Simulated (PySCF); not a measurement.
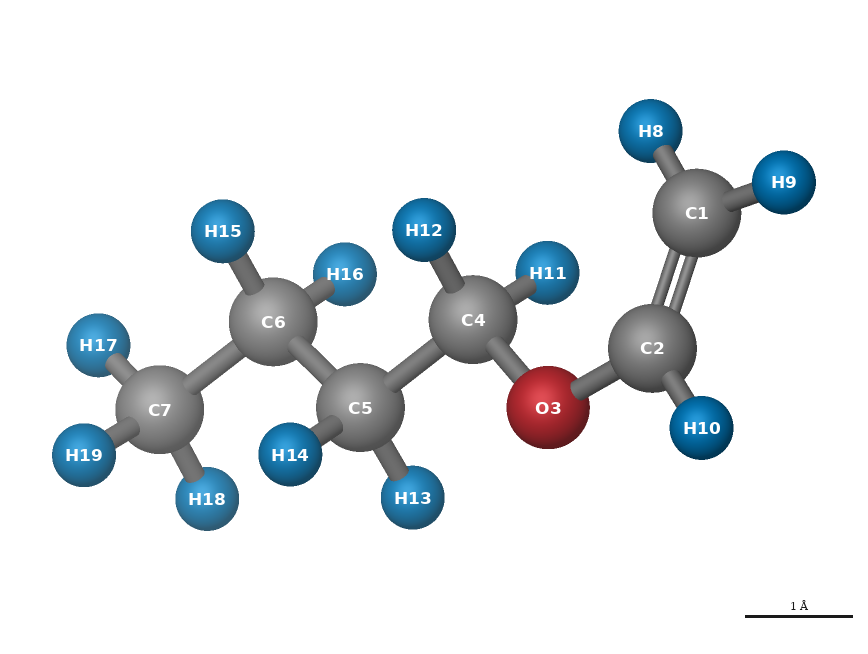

Numbered structure. The geometry was computed by an optimisation with PBE0-D3(BJ)/def2-SVP. No frequency run is at hand to confirm it as a minimum.

List the bonds and their lengths. Leave out bonds to hydrogen.

| bond | length (Å) | order |
| --- | --- | --- |
| C1–C2 | 1.338 | double |
| C2–O3 | 1.341 | single |
| O3–C4 | 1.408 | single |
| C4–C5 | 1.511 | single |
| C5–C6 | 1.522 | single |
| C6–C7 | 1.520 | single |

The PBE0-D3(BJ)/def2-SVP geometry optimisation behind this (19 atoms in its input) took 92 s of wall time on one thread (processor not recorded).
